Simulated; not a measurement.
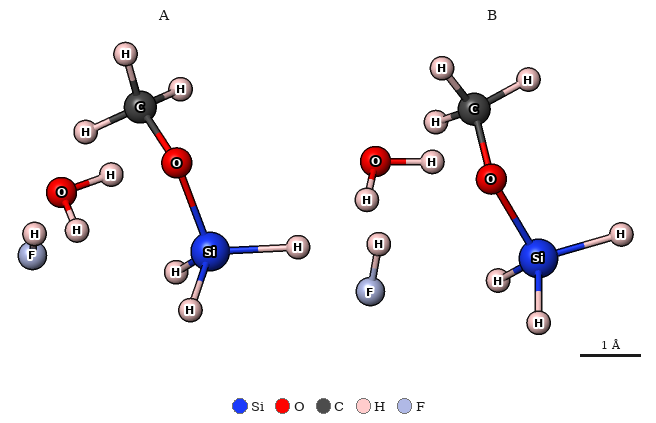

Two geometries of CH9FO2Si, drawn at one scale. One is the start of a relaxation, the other its converged end. The picture is a ball-and-stick view, seen from a free direction.

Method: RKS B3LYP-D4/def2-SVP. Set-up: no spin polarisation; force threshold 0.03 eV/Å; at most 50 steps.

Which of the two is the end point?

Structure A is the relaxed one. The run was meant to prepare an end point of a later path (reaction) calculation, from a guessed geometry; whether the relaxed structure still is that end point isn't judged here. An H atom moves most after the best rigid fit: 0.88 Å. By element the largest moves are H 0.88 Å, F 0.70 Å, O 0.64 Å, Si 0.33 Å, C 0.11 Å. Some distances before and after: F–H 0.917 → 0.963 Å, O–Si 1.733 → 1.692 Å, H–O 0.971 → 0.986 Å, C–O 1.416 → 1.425 Å. Among other motions, groups turn about O–Si by about 35°. Over 13 accepted moves (14 points after the start) the energy falls by 0.428 eV. Largest force component: 1.1 eV/Å at the start, 0.0094 eV/Å at the end. The line search rejected the trial step at point 4 of the run, counted from 0.

Timing: the B3LYP-D4/def2-SVP relaxation behind this (14 atoms in its input) took 49 s (wall time) on 4 threads (processor not recorded). The command was `dft run input.yaml --threads 4 --pin off --max-ram 5120MiB --backend cpu --events-out ev --progress --plain --runs-dir out`. The program was a development build.
